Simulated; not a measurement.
# AlW2C: a trial structure relaxed, part 2 of 3

Where does this trial cell of AlW2C go when cell and atoms are let free?

DFT PBE, scalar-relativistic, plane waves, PAW.

## Step 3: Rough relaxation on the coarse mesh

The input, input.yaml:

```yaml
crystal:
  lattice:
    - [3.86532006, 0.0, 0.0]
    - [-1.93266003, 3.34746536, 0.0]
    - [0.0, 0.0, 5.64272777]
  atoms:
    - { symbol: Al, position: [0.0, 0.0, 0.85847066] }
    - { symbol: W, position: [0.33333333, 0.66666667, 0.14546028] }
    - { symbol: W, position: [0.66666667, 0.33333333, 0.14546028] }
    - { symbol: C, position: [0.0, 0.0, 0.15326569] }
basis:
  ecutwfc: 420
kpoints:
  mp_grid: { grid: [6, 6, 4] }
hamiltonian:
  xc: pbe
scf:
  occupations: { method: gaussian, width: 0.1 }
  lower_state_search: "off"
output:
  forces: true
  stress: true
  eigenvalues: true
relax:
  adjacent_minimum: "off"
  f_tol: 0.04
  max_steps: 70
  cell: { stress_tol: 0.4 }
```

On the command line:

```console
$ dft run input.yaml --threads 1 --pin off --max-ram 2560MiB --backend cpu --events-out ev --progress --plain --runs-dir out
```

The log of the run:

```text
Warning: RAYON_NUM_THREADS=1 ignored (pool sized by the plan → 1); use --threads N
Engine: dft, x86_64-unknown-linux-gnu
Pseudopotentials: kind: paw
Pseudopotential: Al, paw, valence charge 3, recommended cutoff 420 eV (normal), Al.paw
Pseudopotential: W, paw, valence charge 14, recommended cutoff 420 eV (normal), W.paw
Pseudopotential: C, paw, valence charge 4, recommended cutoff 420 eV (normal), C.paw
Functional definition: PBE
  parameter kappa = 0.804
  parameter beta = 0.06672455060314922
  exchange = pbe_x(kappa = kappa, mu = beta*pi^2/3)
  correlation = pbe_c(beta = beta)
Crystal: 4 atoms, lattice volume = 73.011 Å³
Basis set: ecut = 420 eV, 1435 PW (Γ), exchange–correlation on 54×54×80 points (8 copies of the dense FFT grid, shifted against one another)
Bands: 22, of which v1, the nominal top of the filled ones, is band 18 counted from 1 (17 counted from 0)
Symmetry: 12 space group operations
Space group: P6mm (ITA 183), of the structure as read, at distance tolerance 4.2e-5 Å
k-points: 21 of 144 (time reversal used)
Non-local potential: Al, projectors of the file, l = 0: 2, l = 1: 2, l = 2: 1
Non-local potential: W, projectors of the file, l = 0: 3, l = 1: 2, l = 2: 2, l = 3: 1
Non-local potential: C, projectors of the file, l = 0: 2, l = 1: 2, l = 2: 1
PAW form: soft (Blöchl's): semilocal exchange-correlation on the pseudo side does not see the compensation charge
PAW one-centre angular grid: Al, 110 points (default); XC on 64 Gauss nodes
PAW one-centre angular grid: W, 590 points (default); XC on 64 Gauss nodes
PAW one-centre angular grid: C, 110 points (default); XC on 64 Gauss nodes
Initial density: superposition of atomic densities (neutral atoms: chi_scale 0, normalization atom), corrected by the library's trained network
Initial wavefunctions: pseudopotential atomic-orbital guess
Functional: x = pbe(κ = 0.804, μ = 0.2195149727645171), c = pbe(β = 0.06672455060314922)
SCF iter   1: F=—  HF=-21546.781523 eV  |F-HF|=—  |Δ(HF+E_count)|=         —  Δρ=1.87e-2  dr2=3.99e-1  ethr=1.77e-3  ⟨swp⟩=7.2  Hψ=2370  notcnv=0
preconditioner: auto → LDOS  [metal: Δε(μ)=0.064 eV  Ē_g=6.552 eV  σ=0.100 eV  W_gap=0.33  n_scr=22 (ndim 8)  ℏωp=18.9 eV  f_vac=0.073  D(μ)=4.24/eV (n_scr^D=34)  β→1.0]
SCF iter   2: F=—  HF=-21546.706848 eV  |F-HF|=—  |Δ(HF+E_count)|=   7.47e-2  Δρ=7.61e-3  dr2=8.24e-2  ethr=1.14e-3  ⟨swp⟩=2.5  Hψ=910  notcnv=0  defer=3
SCF iter   3: F=—  HF=-21546.696104 eV  |F-HF|=—  |Δ(HF+E_count)|=   1.07e-2  Δρ=3.18e-3  dr2=1.65e-2  ethr=2.35e-4  ⟨swp⟩=2.5  Hψ=854  notcnv=0  defer=3
SCF iter   4: F=—  HF=-21546.692741 eV  |F-HF|=—  |Δ(HF+E_count)|=   3.36e-3  Δρ=1.02e-3  dr2=1.11e-3  ethr=4.71e-5  ⟨swp⟩=2.0  Hψ=632  notcnv=0  defer=3
SCF iter   5: F=—  HF=-21546.692666 eV  |F-HF|=—  |Δ(HF+E_count)|=   7.55e-5  Δρ=3.07e-4  dr2=6.30e-5  ethr=3.16e-6  ⟨swp⟩=2.0  Hψ=638  notcnv=0  defer=2
SCF iter   6: F=—  HF=-21546.692558 eV  |F-HF|=—  |Δ(HF+E_count)|=   1.08e-4  Δρ=8.12e-5  dr2=2.32e-6  ethr=1.80e-7  ⟨swp⟩=2.0  Hψ=661  notcnv=0  defer=2
SCF iter   7: F=—  HF=-21546.692558 eV  |F-HF|=—  |Δ(HF+E_count)|=   3.78e-7  Δρ=3.34e-5  dr2=2.53e-7  ethr=6.64e-9  ⟨swp⟩=2.3  Hψ=854  notcnv=0  defer=2
SCF iter   8: F=-21546.692558 eV  HF=-21546.692558 eV  |F-HF|=2.24e-9  |Δ(HF+E_count)|=   1.84e-7  Δρ=6.80e-6  dr2=1.62e-8  ethr=2.86e-10  ⟨swp⟩=7.6  Hψ=2266  notcnv=0
SCF 1 converged in 8 iterations: F = -21546.692558 eV  dr2 = 1.62e-8
relax step   1: F+E_penalty+E_count = -21546.69255812 eV  Δ(F+E_penalty+E_count) = +0.000e0 eV  max|allowed force component| = 9.949e0 eV/Å  Δτ_max = 0.0000 Å  P = +52.624 GPa  Ω = 73.011 Å³  (8 SCF iters, dr2 threshold 1.00e-7 eV, accepted)
Crystal: 4 atoms, lattice volume = 80.364 Å³
Basis set: ecut = 420 eV, 1567 PW (Γ), exchange–correlation on 54×54×80 points (8 copies of the dense FFT grid, shifted against one another)
Initial density: handed on by an earlier stage of this run
Initial wavefunctions: those handed on with the density
iter 1 solved again at ethr=2.02e-3 eV; its pass at ethr=3.10e-3 eV (dr2=7.07e-1 eV) is discarded
SCF iter   1: F=—  HF=-21549.582844 eV  |F-HF|=—  |Δ(HF+E_count)|=         —  Δρ=2.02e-2  dr2=7.09e-1  ethr=2.02e-3  ⟨swp⟩=1.0  Hψ=3032  notcnv=0
preconditioner: auto → LDOS  [metal: Δε(μ)=0.009 eV  Ē_g=5.802 eV  σ=0.100 eV  W_gap=0.05  n_scr=22 (ndim 8)  ℏωp=18.1 eV  f_vac=0.038  D(μ)=4.42/eV (n_scr^D=40)  β→1.0]
SCF iter   2: F=—  HF=-21549.458293 eV  |F-HF|=—  |Δ(HF+E_count)|=   1.25e-1  Δρ=9.63e-3  dr2=1.48e-1  ethr=2.02e-3  ⟨swp⟩=2.1  Hψ=761  notcnv=0
SCF iter   3: F=—  HF=-21549.436502 eV  |F-HF|=—  |Δ(HF+E_count)|=   2.18e-2  Δρ=3.38e-3  dr2=1.91e-2  ethr=4.23e-4  ⟨swp⟩=2.0  Hψ=901  notcnv=0  defer=2
SCF iter   4: F=—  HF=-21549.432923 eV  |F-HF|=—  |Δ(HF+E_count)|=   3.58e-3  Δρ=1.18e-3  dr2=1.43e-3  ethr=5.46e-5  ⟨swp⟩=2.0  Hψ=629  notcnv=0  defer=2
SCF iter   5: F=—  HF=-21549.432737 eV  |F-HF|=—  |Δ(HF+E_count)|=   1.86e-4  Δρ=4.42e-4  dr2=2.07e-4  ethr=4.10e-6  ⟨swp⟩=2.2  Hψ=597  notcnv=0  defer=2
SCF iter   6: F=—  HF=-21549.432710 eV  |F-HF|=—  |Δ(HF+E_count)|=   2.76e-5  Δρ=1.20e-4  dr2=8.30e-6  ethr=5.91e-7  ⟨swp⟩=2.1  Hψ=595  notcnv=0  defer=2
SCF iter   7: F=—  HF=-21549.432711 eV  |F-HF|=—  |Δ(HF+E_count)|=   1.24e-6  Δρ=4.04e-5  dr2=4.60e-7  ethr=2.37e-8  ⟨swp⟩=2.2  Hψ=633  notcnv=0  defer=2
SCF iter   8: F=-21549.432711 eV  HF=-21549.432711 eV  |F-HF|=1.09e-8  |Δ(HF+E_count)|=   3.42e-7  Δρ=1.06e-5  dr2=3.30e-8  ethr=1.14e-9  ⟨swp⟩=7.4  Hψ=2134  notcnv=0
the search or the solves at the SCF's close seem to have found levels that the self-consistency loop had missed (the run counts 1). By its estimate they hold under 1e-12 electrons; where the run keeps them, the occupations were computed again with them
SCF 2 converged in 8 iterations: F = -21549.432711 eV  dr2 = 3.30e-8
relax step   2: F+E_penalty+E_count = -21549.43271133 eV  Δ(F+E_penalty+E_count) = -2.740e0 eV  max|allowed force component| = 5.528e0 eV/Å  Δτ_max = 0.0603 Å  P = +20.293 GPa  Ω = 80.364 Å³  energy of the carried Pulay correction = -5.150e-3 eV  (8 SCF iters, dr2 threshold 4.00e-7 eV, accepted)
Crystal: 4 atoms, lattice volume = 82.305 Å³
Basis set: ecut = 420 eV, 1585 PW (Γ), exchange–correlation on 54×54×80 points (8 copies of the dense FFT grid, shifted against one another)
iter 1 solved again at ethr=9.65e-4 eV; its pass at ethr=3.10e-3 eV (dr2=3.38e-1 eV) is discarded
SCF iter   1: F=—  HF=-21550.738994 eV  |F-HF|=—  |Δ(HF+E_count)|=         —  Δρ=1.80e-2  dr2=3.39e-1  ethr=9.65e-4  ⟨swp⟩=1.0  Hψ=3079  notcnv=0
preconditioner: auto → LDOS  [metal: Δε(μ)=0.074 eV  Ē_g=5.461 eV  σ=0.100 eV  W_gap=0.40  n_scr=22 (ndim 8)  ℏωp=17.8 eV  f_vac=0.018  D(μ)=2.08/eV (n_scr^D=20)  β→1.0]
SCF iter   2: F=—  HF=-21550.683437 eV  |F-HF|=—  |Δ(HF+E_count)|=   5.56e-2  Δρ=9.36e-3  dr2=1.02e-1  ethr=9.65e-4  ⟨swp⟩=3.2  Hψ=851  notcnv=0
SCF iter   3: F=—  HF=-21550.661707 eV  |F-HF|=—  |Δ(HF+E_count)|=   2.17e-2  Δρ=2.18e-3  dr2=5.73e-3  ethr=2.93e-4  ⟨swp⟩=2.4  Hψ=949  notcnv=0  defer=2
SCF iter   4: F=—  HF=-21550.660810 eV  |F-HF|=—  |Δ(HF+E_count)|=   8.97e-4  Δρ=6.45e-4  dr2=2.71e-4  ethr=1.64e-5  ⟨swp⟩=2.0  Hψ=679  notcnv=0  defer=2
SCF iter   5: F=—  HF=-21550.660754 eV  |F-HF|=—  |Δ(HF+E_count)|=   5.60e-5  Δρ=1.81e-4  dr2=8.82e-6  ethr=7.75e-7  ⟨swp⟩=2.0  Hψ=658  notcnv=0  defer=2
SCF iter   6: F=—  HF=-21550.660764 eV  |F-HF|=—  |Δ(HF+E_count)|=   9.61e-6  Δρ=4.45e-5  dr2=4.96e-7  ethr=2.52e-8  ⟨swp⟩=2.6  Hψ=749  notcnv=0  defer=2
SCF iter   7: F=-21550.660764 eV  HF=-21550.660764 eV  |F-HF|=3.89e-9  |Δ(HF+E_count)|=   4.72e-7  Δρ=1.05e-5  dr2=4.63e-8  ethr=1.14e-9  ⟨swp⟩=7.2  Hψ=2157  notcnv=0
SCF 3 converged in 7 iterations: F = -21550.660764 eV  dr2 = 4.63e-8
relax step   3: F+E_penalty+E_count = -21550.66076417 eV  Δ(F+E_penalty+E_count) = -1.228e0 eV  max|allowed force component| = 2.667e0 eV/Å  Δτ_max = 0.1921 Å  P = +5.996 GPa  Ω = 82.305 Å³  energy of the carried Pulay correction = -6.427e-3 eV  (7 SCF iters, dr2 threshold 4.00e-7 eV, accepted)
[... from here on, the SCF cycles and remarks between the steps are left out ...]
relax step   4: F+E_penalty+E_count = -21551.07841049 eV  Δ(F+E_penalty+E_count) = -4.176e-1 eV  max|allowed force component| = 1.551e0 eV/Å  Δτ_max = 0.1700 Å  P = -0.246 GPa  Ω = 80.593 Å³  energy of the carried Pulay correction = -5.302e-3 eV  (7 SCF iters, dr2 threshold 4.00e-7 eV, accepted)
relax step   5: F+E_penalty+E_count = -21551.36544421 eV  Δ(F+E_penalty+E_count) = -2.870e-1 eV  max|allowed force component| = 1.647e0 eV/Å  Δτ_max = 0.0879 Å  P = -1.225 GPa  Ω = 76.362 Å³  energy of the carried Pulay correction = -2.409e-3 eV  (6 SCF iters, dr2 threshold 4.00e-7 eV, accepted)
relax step   6: F+E_penalty+E_count = -21551.76689963 eV  Δ(F+E_penalty+E_count) = -4.015e-1 eV  max|allowed force component| = 1.812e0 eV/Å  Δτ_max = 0.1135 Å  P = -2.215 GPa  Ω = 72.010 Å³  energy of the carried Pulay correction = +7.419e-4 eV  (6 SCF iters, dr2 threshold 4.00e-7 eV, accepted)
relax step   7: F+E_penalty+E_count = -21552.22771852 eV  Δ(F+E_penalty+E_count) = -4.608e-1 eV  max|allowed force component| = 1.400e0 eV/Å  Δτ_max = 0.1390 Å  P = -0.775 GPa  Ω = 67.399 Å³  energy of the carried Pulay correction = +4.293e-3 eV  (6 SCF iters, dr2 threshold 4.00e-7 eV, accepted)
relax step   8: F+E_penalty+E_count = -21552.41488862 eV  Δ(F+E_penalty+E_count) = -1.872e-1 eV  max|allowed force component| = 1.819e0 eV/Å  Δτ_max = 0.1348 Å  P = +2.651 GPa  Ω = 63.625 Å³  energy of the carried Pulay correction = +7.379e-3 eV  (6 SCF iters, dr2 threshold 4.00e-7 eV, accepted)
relax step   9: F+E_penalty+E_count = -21552.72123777 eV  Δ(F+E_penalty+E_count) = -3.063e-1 eV  max|allowed force component| = 1.105e0 eV/Å  Δτ_max = 0.1845 Å  P = -3.148 GPa  Ω = 63.606 Å³  energy of the carried Pulay correction = +7.395e-3 eV  (7 SCF iters, dr2 threshold 4.00e-7 eV, accepted)
relax step  10: F+E_penalty+E_count = -21552.89094028 eV  Δ(F+E_penalty+E_count) = -1.697e-1 eV  max|allowed force component| = 3.781e-1 eV/Å  Δτ_max = 0.2000 Å  P = -1.587 GPa  Ω = 61.743 Å³  energy of the carried Pulay correction = +8.984e-3 eV  (6 SCF iters, dr2 threshold 4.00e-7 eV, accepted)
relax step  11: F+E_penalty+E_count = -21552.90870479 eV  Δ(F+E_penalty+E_count) = -1.776e-2 eV  max|allowed force component| = 2.169e-2 eV/Å  Δτ_max = 0.0946 Å  P = +0.072 GPa  Ω = 61.054 Å³  energy of the carried Pulay correction = +9.581e-3 eV  (6 SCF iters, dr2 threshold 4.00e-7 eV, accepted)
relax step  12: F+E_penalty+E_count = -21552.92629866 eV  Δ(F+E_penalty+E_count) = -1.759e-2 eV  max|allowed force component| = 2.165e-2 eV/Å  Δτ_max = 0.0000 Å  P = +0.364 GPa  Ω = 61.054 Å³  stress off target by 7.80e-1 GPa  SCF on the basis re-selected at this cell (its energy is not comparable with the rows above)  (6 SCF iters)
relax step  13: F+E_penalty+E_count = -21552.92705257 eV  Δ(F+E_penalty+E_count) = -7.539e-4 eV  max|allowed force component| = 2.466e-3 eV/Å  Δτ_max = 0.0110 Å  P = +0.049 GPa  Ω = 61.126 Å³  energy of the carried Pulay correction = -3.686e-5 eV  (6 SCF iters, dr2 threshold 4.00e-7 eV, accepted)
iter 1 solved again at ethr=2.27e-8 eV; its pass at ethr=3.10e-3 eV (dr2=7.93e-6 eV) is discarded
SCF iter   1: F=—  HF=-21552.927354 eV  |F-HF|=—  |Δ(HF+E_count)|=         —  Δρ=1.04e-5  dr2=4.20e-8  ethr=2.27e-8  ⟨swp⟩=3.3  Hψ=3502  notcnv=0
preconditioner: auto → Kerker (q_TF=auto, 2.486 Å⁻¹)  [metal: Δε(μ)=0.063 eV  Ē_g=5.913 eV  σ=0.100 eV  W_gap=0.34  n_scr=20 (ndim 8)  ℏωp=20.7 eV  f_vac=0.000  D(μ)=3.14/eV (n_scr^D=26)]
SCF iter   2: F=—  HF=-21552.927110 eV  |F-HF|=—  |Δ(HF+E_count)|=   2.45e-4  Δρ=5.16e-6  dr2=7.07e-9  ethr=1.20e-10  ⟨swp⟩=3.1  Hψ=861  notcnv=0
SCF iter   3: F=—  HF=-21552.927110 eV  |F-HF|=—  |Δ(HF+E_count)|=   1.69e-9  Δρ=3.53e-6  dr2=3.00e-9  ethr=2.02e-11  ⟨swp⟩=1.0  Hψ=462  notcnv=0
iter 4 did not close the SCF: its close was put off for the readings that it lacked (scf_convergence_deferred on its scf_iter line)
SCF iter   4: F=-21552.927110 eV  HF=-21552.927110 eV  |F-HF|=4.37e-11  |Δ(HF+E_count)|=   1.65e-9  Δρ=4.73e-7  dr2=8.98e-11  ethr=8.57e-12  ⟨swp⟩=2.0  Hψ=631  notcnv=0
iter 5 did not close the SCF: its close was put off for the readings that it lacked (scf_convergence_deferred on its scf_iter line)
SCF iter   5: F=-21552.927110 eV  HF=-21552.927110 eV  |F-HF|=1.46e-11  |Δ(HF+E_count)|=  1.09e-11  Δρ=2.32e-7  dr2=2.16e-11  ethr=1.00e-12  ⟨swp⟩=1.0  Hψ=462  notcnv=0
iter 6 did not close the SCF: its close was put off for the readings that it lacked (scf_convergence_deferred on its scf_iter line)
SCF iter   6: F=-21552.927110 eV  HF=-21552.927110 eV  |F-HF|=3.64e-12  |Δ(HF+E_count)|=    0.00e0  Δρ=7.83e-8  dr2=2.98e-12  ethr=1.00e-12  ⟨swp⟩=1.0  Hψ=462  notcnv=0
iter 7 did not close the SCF: its close was put off for the readings that it lacked (scf_convergence_deferred on its scf_iter line)
SCF iter   7: F=-21552.927110 eV  HF=-21552.927110 eV  |F-HF|=7.28e-12  |Δ(HF+E_count)|=  3.64e-12  Δρ=3.66e-8  dr2=6.49e-13  ethr=1.00e-12  ⟨swp⟩=1.0  Hψ=462  notcnv=0
SCF iter   8: F=-21552.927110 eV  HF=-21552.927110 eV  |F-HF|=7.28e-12  |Δ(HF+E_count)|=  7.28e-12  Δρ=1.37e-8  dr2=8.47e-14  ethr=1.00e-12  ⟨swp⟩=1.0  Hψ=1008  notcnv=0
SCF 14 converged in 8 iterations: F = -21552.927110 eV  dr2 = 8.47e-14
relax step  14: F+E_penalty+E_count = -21552.92710967 eV  Δ(F+E_penalty+E_count) = -5.710e-5 eV  max|allowed force component| = 2.488e-3 eV/Å  Δτ_max = 0.0000 Å  P = +0.050 GPa  Ω = 61.126 Å³  stress off target by 1.08e-1 GPa  SCF on the basis re-selected at this cell (its energy is not comparable with the rows above)  (8 SCF iters)
basis re-selected at this cell: Δ(F+E_penalty+E_count) = -5.710e-5 eV, ΔP = +0.001 GPa vs the last step (what re-selecting the basis moved, of the pressure what is left beyond the Pulay correction that the steps carried, after the strain that the cell walked since its last selection, with what the two solves' SCF thresholds leave and, on support functions, any second-order correction that the steps lacked; it is no measure of the basis error at this ecutwfc). This SCF's stress stands 1.08e-1 GPa from its target on what of the cell is left free (relax.cell.stress_tol is 4.00e-1 GPa) and its largest allowed force component is 2.49e-3 eV/Å (relax.f_tol is 4.00e-2 eV/Å): within both
SCF converged after 8 iterations
Free energy (F): -21552.927110 eV
Harris-Foulkes:  -21552.927110 eV  (|F-HF|=7.28e-12)
Internal energy: -21552.911401 eV  (E = F + TS)
E sigma→0 (E₀):  -21552.919255 eV
Entropy (-TS):   -0.015708 eV (-3.927 meV/atom)
Fermi energy:    14.712733 eV
--- Per-component energies (eV) ---
  E_band       = -318.270718
  E_kinetic    = 1012.738604
  E_local      = -2202.935597  (includes V_loc(G=0)·N_el)
  E_nonlocal   = 41.482252
  E_hartree    = 827.407651
  E_xc         = -619.151298
  E_vxc        = -562.801205  (∫ρ·V_xc dr)
  E_paw        = -17692.603140  (= ΣΔE_a)
  E_vpaw       = -261.569949  (= ΣTr[D̂ρ^β])
  E_aug_tail   = -0.000130  (compensation charges beyond the density's cutoff)
  E_ewald      = -2919.849744
  E_smearing   = -0.015708  (= −TS)
  E_closure    = 0.000000  (closes the sum)
  Σ components = -21552.927110   (vs F -21552.927110, Δ=0.00e0)
--- Forces (eV/Å), atoms counted from 1 ---
  atom   1  Al    -0.00000000     0.00000000    -0.00070879
  atom   2  W      0.00000000     0.00000000     0.00159711
  atom   3  W     -0.00000000    -0.00000000     0.00159711
  atom   4  C     -0.00000000     0.00000000    -0.00248914
  max |Σ_I F_I| component: 3.71e-6 eV/Å
--- Stress (GPa, compression-positive) ---
        0.107620       0.000000       0.000000
        0.000000       0.107620      -0.000000
        0.000000      -0.000000      -0.065801
  P = ⅓ Tr σ = 0.0498 GPa (0.498 kbar)
--- Band table (eV; the first three rows and the last of 21) ---
  k-point 0: bands = ["-59.1870", "-58.9476", "-23.9096", "-23.9096", "-23.6681", "-23.3534", "-22.7244", "-22.7244", "1.3497", "9.2292", "9.2292", "9.7026", "10.2818", "13.4549", "13.4549", "13.5225", "14.1676", "14.1676", "14.6626", "16.2754", "16.2754", "19.4352"]
  k-point 1: bands = ["-59.1866", "-58.9472", "-23.9076", "-23.9076", "-23.6886", "-23.3682", "-22.7233", "-22.7233", "1.7117", "8.1309", "9.4431", "9.4431", "11.9326", "12.6518", "12.6518", "13.6357", "14.3957", "14.3957", "15.0707", "15.0707", "15.7462", "18.9425"]
  k-point 2: bands = ["-59.1862", "-58.9469", "-23.9057", "-23.9057", "-23.7089", "-23.3829", "-22.7221", "-22.7221", "2.1646", "7.0396", "9.7060", "9.7060", "12.1240", "12.1240", "13.7089", "14.1232", "14.1232", "14.4738", "14.4738", "14.6891", "15.5547", "17.5575"]
  k-point 20: bands = ["-59.0676", "-59.0676", "-24.0678", "-23.5469", "-23.5469", "-23.3240", "-23.3240", "-22.5414", "2.8453", "6.9267", "10.0283", "10.0283", "11.3424", "11.3424", "12.5981", "12.8985", "12.8985", "13.4702", "16.4642", "16.4642", "17.7171", "17.7171"]
--- Relaxed structure (12 steps of the walk, 12 accepted, 2 SCFs on fresh bases) ---
  F+E_penalty+E_count = -21552.92710967 eV   max|allowed force component| = 2.488e-3 eV/Å   (the final SCF, on the basis selected at the relaxed cell)
  cell:  # Å, volume = 61.1261 Å³
    - [4.365341050923522, 0.0, 3.9333297494312e-33]
    - [-2.182670525461761, 3.7804962462828287, -2.3265825259047247e-33]
    - [5.742010669263246e-33, -6.067030141108336e-34, 3.7039007926031773]
  atoms:
    - { symbol: Al, position: [-1.5444426920251369e-34, -4.3150482580552913e-35, 0.7010063215602207] }
    - { symbol: W, position: [0.33333333333333326, 0.6666666666666665, 0.200307076060028] }
    - { symbol: W, position: [0.6666666666666665, 0.33333333333333326, 0.200307076060028] }
    - { symbol: C, position: [-2.498178862824085e-34, -1.3424594580616458e-34, 0.20103643631972354] }
```

Run time: 57 s. Hardware: 1 thread of Intel Xeon Platinum 8259CL at 2.50GHz (Skylake/Cascade Lake), shared host; peak memory 0.44 GiB.

Step by step:

```csv
step,E - E(step 1) (eV/cell),largest force component (eV/Å),pressure (GPa),volume (Å³)
1,0.0000,9.9489,52.62,73.01
2,-2.7402,5.5279,20.29,80.36
3,-3.9682,2.6670,6.00,82.30
4,-4.3859,1.5513,-0.25,80.59
5,-4.6729,1.6466,-1.23,76.36
6,-5.0743,1.8124,-2.22,72.01
7,-5.5352,1.3998,-0.78,67.40
8,-5.7223,1.8193,2.65,63.63
9,-6.0287,1.1055,-3.15,63.61
10,-6.1984,0.3781,-1.59,61.74
11,-6.2161,0.0217,0.07,61.05
12,-6.2337,0.0217,0.36,61.05
13,-6.2345,0.0025,0.05,61.13
14,-6.2346,0.0025,0.05,61.13
```

Step 1 is the start. Steps 12, 14 each repeat the geometry before them on a plane-wave basis chosen anew, so the energy can jump there without any move.

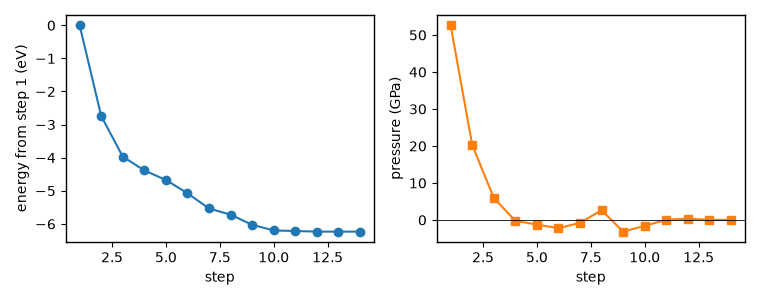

Energy and pressure along the relaxation.

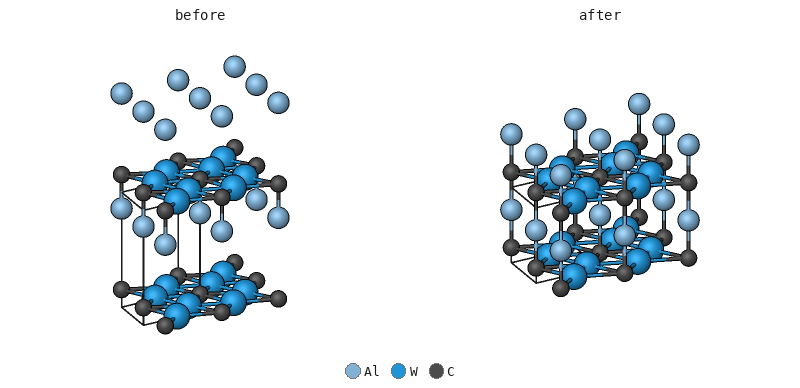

The structure before (left) and after (right) the relaxation, drawn at the same scale.

|  | before | after | change |
| --- | --- | --- | --- |
| a (Å) | 3.865 | 4.365 | +12.9 % |
| b (Å) | 3.865 | 4.365 | +12.9 % |
| c (Å) | 5.643 | 3.704 | -34.4 % |
| volume (Å³/atom) | 18.25 | 15.28 | -16.3 % |
| shortest distance (Å) | 1.663 | 1.852 | +11.3 % |
| space group (0.01 Å) | P6mm | P6/mmm | changed |

Forces and stress were held to the start's 12 operations: a distortion of lower symmetry was not tested.

## Step 4: Another rough relaxation

The end of the coarse run is made exact in the group found at a tolerance of 0.06 Å and reduced to its primitive cell.

The input, input.yaml:

```yaml
crystal:
  lattice:
    - [4.3653410509, 0.0, 0.0]
    - [-2.1826705255, 3.7804962463, 0.0]
    - [0.0, 0.0, 3.7039007926]
  atoms:
    - { symbol: Al, position: [0.0, 0.0, 0.5] }
    - { symbol: W, position: [0.3333333333, 0.6666666667, 0.0] }
    - { symbol: W, position: [0.6666666667, 0.3333333333, 0.0] }
    - { symbol: C, position: [0.0, 0.0, 0.0] }
basis:
  ecutwfc: 420
kpoints:
  mp_grid: { grid: [6, 6, 6] }
hamiltonian:
  xc: pbe
scf:
  occupations: { method: gaussian, width: 0.1 }
  lower_state_search: "off"
output:
  forces: true
  stress: true
  eigenvalues: true
relax:
  adjacent_minimum: "off"
  f_tol: 0.04
  max_steps: 70
  cell: { stress_tol: 0.4 }
```

On the command line:

```console
$ dft run input.yaml --threads 1 --pin off --max-ram 2560MiB --backend cpu --events-out ev --progress --plain --runs-dir out
```

The log of the run, cut to the lines that bear on the results:

```text
[...]
relax step   4: F+E_penalty+E_count = -21552.98742631 eV  Δ(F+E_penalty+E_count) = -3.142e-5 eV  max|allowed force component| = 1.850e-16 eV/Å  Δτ_max = 0.0000 Å  P = -0.071 GPa  Ω = 61.113 Å³  stress off target by 1.35e-1 GPa  SCF on the basis re-selected at this cell (its energy is not [...]
SCF converged after 8 iterations
Free energy (F): -21552.987426 eV
[...]
E sigma→0 (E₀):  -21552.983020 eV
[...]
  cell:  # Å, volume = 61.1125 Å³
    - [4.359211644062927, 2.8826880650566867e-11, 0.0]
    - [-2.179605822056428, 3.7751880242170084, 0.0]
    - [0.0, 0.0, 3.7135027159102836]
  atoms:
    - { symbol: Al, position: [-3.0886397699361725e-35, -1.857327485976588e-35, 0.49999999999999994] }
    - { symbol: W, position: [0.33333333333333315, 0.6666666666666666, 0.0] }
    - { symbol: W, position: [0.6666666666666666, 0.33333333333333326, 0.0] }
    - { symbol: C, position: [3.466704386338502e-35, 1.3266624899736524e-35, 0.0] }
```

It took 11 s on 1 thread of Intel Xeon Platinum 8259CL at 2.50GHz (Skylake/Cascade Lake), shared host; peak memory 0.42 GiB.

(Part 2 of 3 ends here.)
